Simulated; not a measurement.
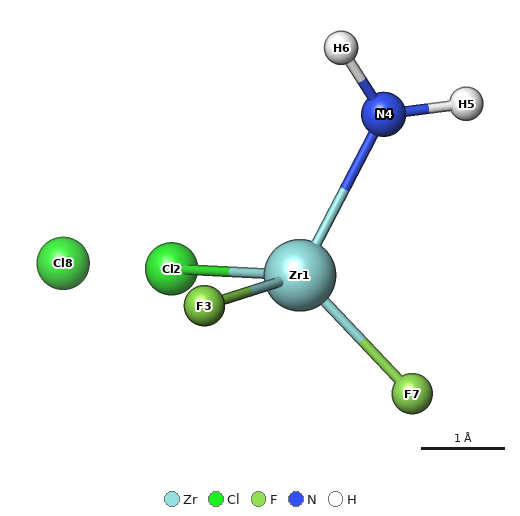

**Figure 1.** The structure as given in the input (ball-and-stick view, seen at a tilt; atoms are numbered from 1 in the order of the input). Sticks mark near contacts. Bond lengths as drawn: Cl–Zr 2.77 Å, F–Zr 1.98 Å, H–N 1.06 Å and N–Zr 2.21 Å.

**Geometry relaxation of ZrNH2Cl2F2**

- system: ZrNH2Cl2F2, multiplicity 2
- method: UHF/def2-SVP

The input holds or restrains some coordinates. It belongs to a series of runs on one base structure; here: pulled along the bonds that form and break, towards end A. Figures and captions count atoms from 1; the log counts them from 0 in places.

## Log
```
The last accepted step is kept in [file] (removed where the run ends without a failure and the disk answers)
Engine: dft, aarch64-unknown-linux-gnu
Functional definition: HF
  exchange = exact_x
  correlation = 0
1234 factors; integrals over basis functions are off by at most 6.0e-4 eV
mean field evaluation 1: about -33181.7075 eV, gradient 4.1e1 eV
mean field evaluation 2: about -33181.7125 eV, gradient 4.1e1 eV
mean field evaluation 4: about -33189.5056 eV, gradient 3.2e0 eV
mean field evaluation 8: about -33189.7065 eV, gradient 2.7e-1 eV
mean field evaluation 16: about -33187.3703 eV, gradient 5.8e-1 eV
mean field evaluation 32: about -33188.5816 eV, gradient 4.2e-1 eV
mean field evaluation 64: about -33187.2290 eV, gradient 2.1e0 eV
mean field evaluation 96: about -33187.3005 eV, gradient 1.8e0 eV
mean field -33189.70811567 eV, -1219.6992764587 hartree, gradient 2.5e-5 eV, S^2 0.765500; 1 other end points of the search recorded, 0 dependent functions left out
the calculation of the forces begins
reference -33189.70811567 eV, -1219.6992764587 hartree; 37, 36 occupied and 82, 83 virtual orbitals, 1234 factors
relax step   1: F+E_penalty+E_count = -33189.70811567 eV  Δ(F+E_penalty+E_count) = +0.000e0 eV  max|allowed force component| = 5.660e0 eV/Å  E_restraint = 13.08750000 eV  max|allowed force component, restraints' pulls added| = 4.016e1 eV/Å  Δτ_max = 0.0000 Å  (165 SCF iters, accepted)
  distance Cl 1 - Cl 7 = 2.3400 Å
  distance Zr 0 - Cl 1 = 2.7700 Å
these checks for a lower state are left out or cut short: starts, cluster_reference, orbital_swaps, neighbouring_geometries, increment
1234 factors; integrals over basis functions are off by at most 7.9e-4 eV
mean field -33191.10741084 eV, -1219.7506996077 hartree, gradient 1.5e-5 eV, S^2 0.756569; 0 other end points of the search recorded, 0 dependent functions left out
the calculation of the forces begins
reference -33191.10741084 eV, -1219.7506996077 hartree; 37, 36 occupied and 82, 83 virtual orbitals, 1234 factors
relax step   2: F+E_penalty+E_count = -33191.10741084 eV  Δ(F+E_penalty+E_count) = -1.399e0 eV  max|allowed force component| = 2.934e0 eV/Å  E_restraint = 4.52244148 eV  max|allowed force component, restraints' pulls added| = 2.072e1 eV/Å  Δτ_max = 0.1950 Å  (51 SCF iters, accepted)
  distance Cl 1 - Cl 7 = 2.6928 Å
  distance Zr 0 - Cl 1 = 2.5657 Å
these checks for a lower state are left out or cut short: starts, cluster_reference, orbital_swaps, neighbouring_geometries, increment
1234 factors; integrals over basis functions are off by at most 8.7e-4 eV
mean field evaluation 128: about -33191.9242 eV, gradient 7.9e-6 eV
mean field -33191.92418776 eV, -1219.7807156059 hartree, gradient 7.9e-6 eV, S^2 0.755574; 0 other end points of the search recorded, 0 dependent functions left out
the calculation of the forces begins
reference -33191.92418776 eV, -1219.7807156059 hartree; 37, 36 occupied and 82, 83 virtual orbitals, 1234 factors
relax step   3: F+E_penalty+E_count = -33191.92418776 eV  Δ(F+E_penalty+E_count) = -8.168e-1 eV  max|allowed force component| = 1.165e0 eV/Å  E_restraint = 0.52177487 eV  max|allowed force component, restraints' pulls added| = 5.557e0 eV/Å  Δτ_max = 0.1970 Å  (51 SCF iters, accepted)
  distance Cl 1 - Cl 7 = 3.0642 Å
  distance Zr 0 - Cl 1 = 2.4577 Å
these checks for a lower state are left out or cut short: starts, cluster_reference, orbital_swaps, neighbouring_geometries, increment
1234 factors; integrals over basis functions are off by at most 8.5e-4 eV
mean field -33192.04091297 eV, -1219.7850051784 hartree, gradient 3.4e-6 eV, S^2 0.755474; 0 other end points of the search recorded, 0 dependent functions left out
the calculation of the forces begins
reference -33192.04091297 eV, -1219.7850051784 hartree; 37, 36 occupied and 82, 83 virtual orbitals, 1234 factors
relax step   4: F+E_penalty+E_count = -33192.04091297 eV  Δ(F+E_penalty+E_count) = -1.167e-1 eV  max|allowed force component| = 1.143e0 eV/Å  E_restraint = 0.01616427 eV  max|allowed force component, restraints' pulls added| = 7.735e-1 eV/Å  Δτ_max = 0.1925 Å  (57 SCF iters, accepted)
  distance Cl 1 - Cl 7 = 3.2413 Å
  distance Zr 0 - Cl 1 = 2.4872 Å
these checks for a lower state are left out or cut short: starts, cluster_reference, orbital_swaps, neighbouring_geometries, increment
1234 factors; integrals over basis functions are off by at most 8.4e-4 eV
mean field -33192.06978046 eV, -1219.7860660390 hartree, gradient 1.6e-7 eV, S^2 0.755474; 0 other end points of the search recorded, 0 dependent functions left out
the calculation of the forces begins
reference -33192.06978046 eV, -1219.7860660390 hartree; 37, 36 occupied and 82, 83 virtual orbitals, 1234 factors
relax step   5: F+E_penalty+E_count = -33192.06978046 eV  Δ(F+E_penalty+E_count) = -2.887e-2 eV  max|allowed force component| = 1.162e0 eV/Å  E_restraint = 0.01534767 eV  max|allowed force component, restraints' pulls added| = 3.037e-1 eV/Å  Δτ_max = 0.2000 Å  (84 SCF iters, accepted)
  distance Cl 1 - Cl 7 = 3.2453 Å
  distance Zr 0 - Cl 1 = 2.4884 Å
these checks for a lower state are left out or cut short: starts, cluster_reference, orbital_swaps, neighbouring_geometries, increment
1234 factors; integrals over basis functions are off by at most 8.4e-4 eV
mean field evaluation 160: about -33192.0764 eV, gradient 3.4e-5 eV
mean field -33192.07643434 eV, -1219.7863105644 hartree, gradient 2.3e-7 eV, S^2 0.755474; 0 other end points of the search recorded, 0 dependent functions left out
the calculation of the forces begins
reference -33192.07643434 eV, -1219.7863105644 hartree; 37, 36 occupied and 82, 83 virtual orbitals, 1234 factors
relax step   6: F+E_penalty+E_count = -33192.07643434 eV  Δ(F+E_penalty+E_count) = -6.654e-3 eV  max|allowed force component| = 1.138e0 eV/Å  E_restraint = 0.01638303 eV  max|allowed force component, restraints' pulls added| = 7.741e-2 eV/Å  Δτ_max = 0.0878 Å  (82 SCF iters, accepted)
  distance Cl 1 - Cl 7 = 3.2444 Å
  distance Zr 0 - Cl 1 = 2.4872 Å
1234 factors; integrals over basis functions are off by at most 8.4e-4 eV
mean field evaluation 192: about -33192.0256 eV, gradient 1.2e-1 eV
mean field evaluation 224: about -33191.9658 eV, gradient 9.8e-2 eV
mean field evaluation 256: about -33192.0764 eV, gradient 1.5e-2 eV
```

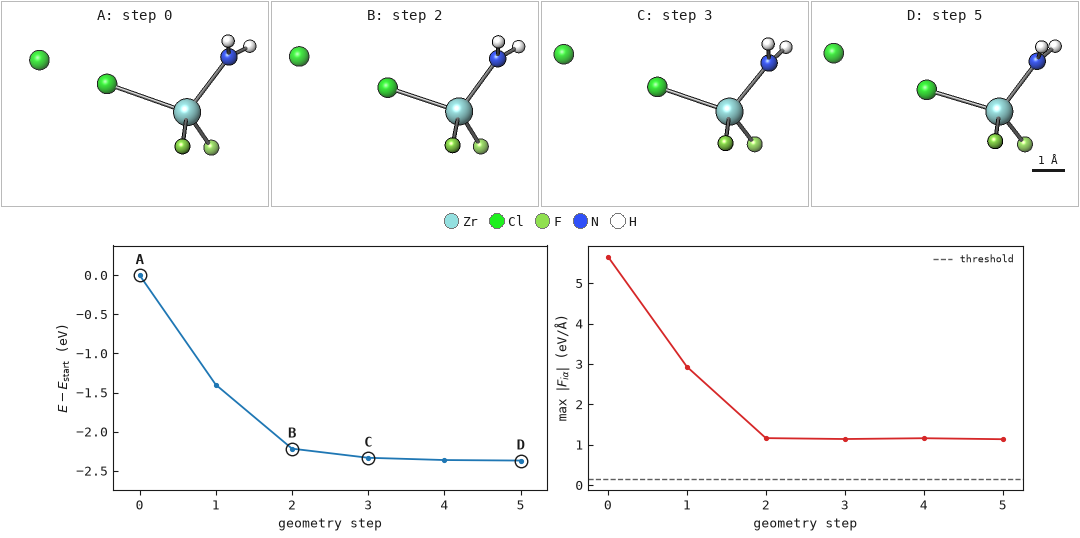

**Figure 2.** Frames of the restrained relaxation (ball-and-stick view, seen at a tilt) above the curves, on which the letters mark them (the first geometry is step 0 here and step 1 in the log).

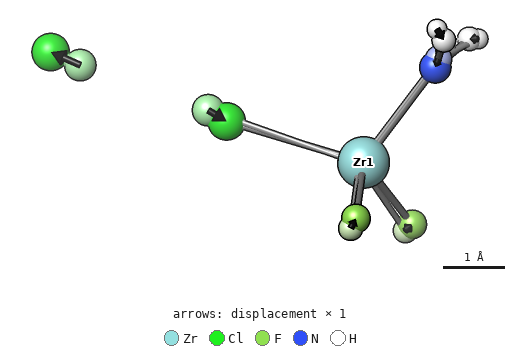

**Figure 3.** Start (faint) and end (solid) with the displacements as black arrows, at true length (ball-and-stick view, seen at a tilt). The two geometries are laid on each other by the best rigid fit. The atom that moves furthest after the best rigid fit is Cl8 (0.55 Å). By element the largest moves are Cl 0.55 Å, H 0.22 Å, F 0.19 Å, N 0.15 Å, Zr 0.08 Å. Among the contacts that change: Zr1–Cl2 2.770 → 2.487 Å, Zr1–N4 2.208 → 2.005 Å, Zr1–F3 1.980 → 1.900 Å, N4–H5 1.060 → 1.008 Å. Among the angles that change: H5–N4–H6 120.0° → 108.3°, Zr1–N4–H5 120.0° → 126.2°, F3–Zr1–F7 109.5° → 113.2°. Over 5 geometry steps the energy falls by 2.368 eV. Largest force component: 5.7 eV/Å at the start, 1.1 eV/Å at the end. (Atoms are counted from 1 in the order of the input.)

```
mean field -33192.07643434 eV, -1219.7863105644 hartree, gradient 2.3e-7 eV, S^2 0.755474; 4 other end points of the search recorded, 0 dependent functions left out
the calculation of the forces begins
reference -33192.07643434 eV, -1219.7863105644 hartree; 37, 36 occupied and 82, 83 virtual orbitals, 1234 factors
Total energy: -33192.07643434 eV, -1219.7863105644 hartree
Atom 0 at    -0.023705     0.035685    -0.063346 Å, force     0.043917    -0.089917     1.003498 eV/Å
Atom 1 at    -0.008855    -0.096267     2.420351 Å, force    -0.019590     0.058475    -1.137710 eV/Å
Atom 2 at     1.766110     0.152708    -0.690090 Å, force     0.012302     0.002208    -0.007141 eV/Å
Atom 3 at    -0.967473     1.676578    -0.725592 Å, force    -0.058880     0.077410    -0.025733 eV/Å
Atom 4 at    -1.956602     1.764108    -0.900641 Å, force     0.051718    -0.012766     0.013978 eV/Å
Atom 5 at    -0.527037     2.555481    -0.949001 Å, force    -0.014219    -0.032976     0.021566 eV/Å
Atom 6 at    -0.961917    -1.466776    -0.753219 Å, force    -0.014562    -0.010326     0.000755 eV/Å
Atom 7 at    -0.008321     0.038483     5.661938 Å, force    -0.000686     0.007893     0.130786 eV/Å
Dipole moment:    -0.292907     0.517871    -0.510841 e Å
```

## Trajectory as extended XYZ (Å, eV, eV/Å), 6 frames, from step=1 to step=6
```
8
Properties=species:S:1:pos:R:3:forces:R:3 step=1 energy=-33189.70812
Zr    0.0000    0.0000    0.0000   -0.5500   0.9453  -0.4118
Cl    0.0000    0.0000    2.7700    0.0216  -0.0158  -5.6597
F     1.8671    0.0000   -0.6593   -2.3404   0.0793   0.8910
N    -1.0409    1.8034   -0.7359    1.2566  -2.2133   0.8813
H    -2.0610    1.7482   -1.0186    2.3241   0.8703   0.4679
H    -0.5204    2.7241   -0.8065   -1.8098  -1.7555  -0.1198
F    -0.9326   -1.6157   -0.6593    1.0986   2.0885   0.8597
Cl    0.0000    0.0000    5.1100   -0.0007   0.0013   3.0915
8
Properties=species:S:1:pos:R:3:forces:R:3 step=2 energy=-33191.10741
Zr   -0.0057    0.0098    0.0094   -0.4985   0.8520  -0.5972
Cl    0.0002   -0.0001    2.5750    0.0206  -0.0107  -2.9337
F     1.8462    0.0010   -0.6512   -1.8709   0.0984   0.7275
N    -1.0296    1.7836   -0.7279    0.9631  -1.6893   0.6778
H    -2.0415    1.7541   -1.0143    2.0337   0.6488   0.4347
H    -0.5344    2.7086   -0.8070   -1.4933  -1.5906  -0.0638
F    -0.9230   -1.5969   -0.6515    0.8463   1.6896   0.6971
Cl    0.0000    0.0000    5.2679   -0.0010   0.0019   1.0576
8
Properties=species:S:1:pos:R:3:forces:R:3 step=3 energy=-33191.92419
Zr   -0.0220    0.0380   -0.0566   -0.1922   0.3291   0.1540
Cl    0.0004    0.0007    2.4006   -0.0015   0.0286  -1.1207
F     1.8130    0.0060   -0.6408   -0.7589   0.1560   0.1837
N    -1.0083    1.7463   -0.7154    0.3401  -0.5895   0.0577
H    -1.9987    1.7619   -1.0038    1.1648   0.2938   0.2853
H    -0.5610    2.6720   -0.8062   -0.7915  -0.9683   0.0049
F    -0.9111   -1.5651   -0.6423    0.2401   0.7488   0.1518
Cl   -0.0001    0.0001    5.4649   -0.0010   0.0016   0.2832
8
Properties=species:S:1:pos:R:3:forces:R:3 step=4 energy=-33192.04091
Zr   -0.0189    0.0380   -0.0713    0.1806  -0.3231   0.7692
Cl   -0.0044    0.0213    2.4158   -0.0200   0.0222  -1.1426
F     1.7721    0.0902   -0.7136   -0.0505   0.0336   0.0757
N    -0.9456    1.6531   -0.8047   -0.7735   0.5704   0.2931
H    -1.9572    1.7345   -0.9321    0.7060  -0.1072  -0.0601
H    -0.5612    2.5910   -0.8086   -0.0479  -0.2754  -0.1565
F    -0.9626   -1.4729   -0.7422    0.0063   0.0791   0.0868
Cl   -0.0100    0.0048    5.6570   -0.0009   0.0003   0.1344
8
Properties=species:S:1:pos:R:3:forces:R:3 step=5 energy=-33192.06978
Zr   -0.0158    0.0246   -0.0778   -0.0663   0.2815   1.0908
Cl   -0.0468   -0.0336    2.4098   -0.0010  -0.0317  -1.1623
F     1.7854    0.1359   -0.6681    0.0239   0.0102  -0.0549
N    -0.9703    1.6747   -0.7248    0.2267  -0.2345   0.0551
H    -1.9667    1.7742   -0.8140   -0.0687   0.0582  -0.0459
H    -0.5245    2.5351   -0.9971   -0.0497   0.0485   0.0009
F    -0.9462   -1.4716   -0.7820   -0.0665  -0.1358  -0.0146
Cl   -0.0028    0.0207    5.6543    0.0016   0.0036   0.1309
8
Properties=species:S:1:pos:R:3:forces:R:3 step=6 energy=-33192.07643
Zr   -0.0237    0.0357   -0.0633    0.0439  -0.0899   1.0035
Cl   -0.0089   -0.0963    2.4204   -0.0196   0.0585  -1.1377
F     1.7661    0.1527   -0.6901    0.0123   0.0022  -0.0071
N    -0.9675    1.6766   -0.7256   -0.0589   0.0774  -0.0257
H    -1.9566    1.7641   -0.9006    0.0517  -0.0128   0.0140
H    -0.5270    2.5555   -0.9490   -0.0142  -0.0330   0.0216
F    -0.9619   -1.4668   -0.7532   -0.0146  -0.0103   0.0008
Cl   -0.0083    0.0385    5.6619   -0.0007   0.0079   0.1308
```

The run was set up as follows.

## The input
```yaml
crystal:
  periodic: [false, false, false]
  atoms:
    - { symbol: Zr, position_ang: [0.0, 0.0, 0.0] }
    - { symbol: Cl, position_ang: [0.0, 0.0, 2.77] }
    - { symbol: F, position_ang: [1.8671, 0.0, -0.6593] }
    - { symbol: "N", position_ang: [-1.0409, 1.8034, -0.7359] }
    - { symbol: H, position_ang: [-2.061, 1.7482, -1.0186] }
    - { symbol: H, position_ang: [-0.5204, 2.7241, -0.8065] }
    - { symbol: F, position_ang: [-0.9326, -1.6157, -0.6593] }
    - { symbol: Cl, position_ang: [0.0, 0.0, 5.11] }
magnetization:
  spin_polarized: true
  initial_magnetization: 1
basis:
  gaussian: { orbitals: def2-SVP }
hamiltonian:
  xc: hf
relax:
  f_tol: 0.15
  max_steps: 25
  restrain:
    - { distance: [1, 7], at: 3.24, k: 30.0 }
    - { distance: [0, 1], at: 2.52, k: 30.0 }
```

Launched with:
```bash
dft run input.yaml --threads 4 --pin off --max-ram 5120MiB --backend cpu --events-out ev --progress --plain --runs-dir out
```

## Results in brief

```json
{"quantity": "outcome", "value": "converged under the restraints of the input"}
{"quantity": "total energy", "value": "−33192.0764 eV"}
{"quantity": "mean-field energy", "value": "−33192.0764 eV"}
{"quantity": "⟨S²⟩", "value": "0.755"}
{"quantity": "largest force (length of the vector) at the end, held atoms and coordinates included", "value": "1.139 eV/Å"}
{"quantity": "hardware", "value": "4 threads of Arm Neoverse V2, 24 GiB of memory available, shared host"}
{"quantity": "wall time", "value": "26 s (CPU time 91 s)"}
{"quantity": "peak memory", "value": "0.41 GiB"}
```
